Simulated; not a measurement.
## Electronic structure of C$_{2}$H$_{7}$OPSi (SMILES C=C(O)[SiH2]P) in real space

Input

```
crystal:
  periodic: [false, false, false]
  atoms:
    - {symbol: C, position_ang: [1.372753, -1.189019, 0.582796]}
    - {symbol: C, position_ang: [0.201220, -0.553250, 0.581035]}
    - {symbol: O, position_ang: [-0.981660, -1.129225, 0.928576]}
    - {symbol: Si, position_ang: [0.028823, 1.244955, 0.066035]}
    - {symbol: P, position_ang: [-1.297934, 1.546493, -1.728649]}
    - {symbol: H, position_ang: [1.465170, -2.234386, 0.870336]}
    - {symbol: H, position_ang: [2.277671, -0.671436, 0.295743]}
    - {symbol: H, position_ang: [-0.832169, -2.049982, 1.173704]}
    - {symbol: H, position_ang: [-0.556002, 2.031670, 1.183605]}
    - {symbol: H, position_ang: [1.389848, 1.750161, -0.246433]}
    - {symbol: H, position_ang: [-0.679581, 0.500748, -2.465801]}
    - {symbol: H, position_ang: [-2.311337, 0.698173, -1.206944]}
basis:
  gaussian: {orbitals: def2-TZVPP}
hamiltonian: {xc: pbe0, dispersion: d4}
output: {orbitals: {seedname: orbitals}}
```

Launched as:

```sh
dft run in.yaml --threads 4 --pin off --events-out ev --progress --plain --max-ram 10444MiB
```

Geometry: PBE0-D4/def2-TZVP.

Method: RKS PBE0-D4/def2-TZVPP.

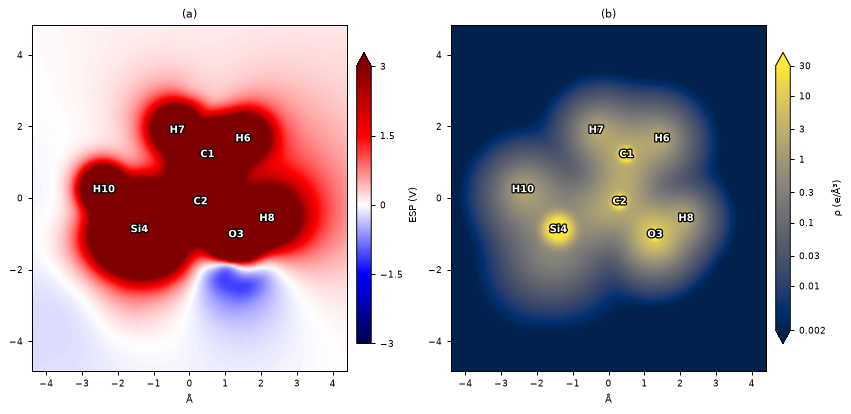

Figure 1. (a) electrostatic potential; (b) total electron density on the plane of atoms C2, C1 and H6.

Interpret the plot.

Answer.
- Atoms in the plane: C, O, Si and H.
- C–C (1.33 Å): ρ at the midpoint is about 2.4 e/Å³.
- C–O (1.36 Å): the density is about 2.3 e/Å³ at the midpoint, with its minimum of 2 e/Å³ about 0.5 Å from C.
- C–Si (1.88 Å): ρ is about 0.98 e/Å³ halfway.
- O–H (0.96 Å): ρ at the midpoint is about 3.8 e/Å³.
- C–H (1.08 Å): the density is about 2 e/Å³ at the midpoint.
- In this plane, outside the dense part of the molecule, the potential is most negative (−1.1 V) near O3.

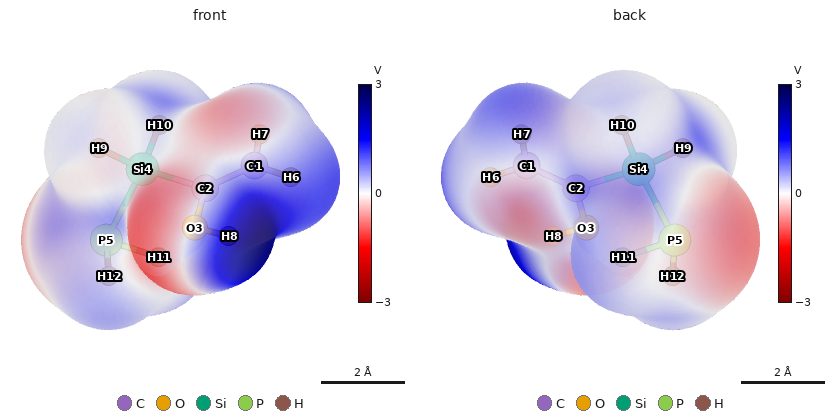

Figure 2. The electrostatic potential painted on the density surface at 0.002 e/bohr³, seen from the front and from behind; red is negative and blue positive.

Which sites attract a positive test charge, and which a negative one?

Answer. A positive charge is drawn to the negative regions and a negative charge to the positive ones. The most negative region (about −1.0 V) lies over O3, the most positive (about +2.6 V) over H8. O3 is a likely acceptor of a hydrogen bond.

Cost: the PBE0-D4/def2-TZVPP single point behind this (12 atoms in its input) needed 4.2 s on 4 threads of Arm Neoverse V1. The host was shared, so the time is rough. The program was a development build.
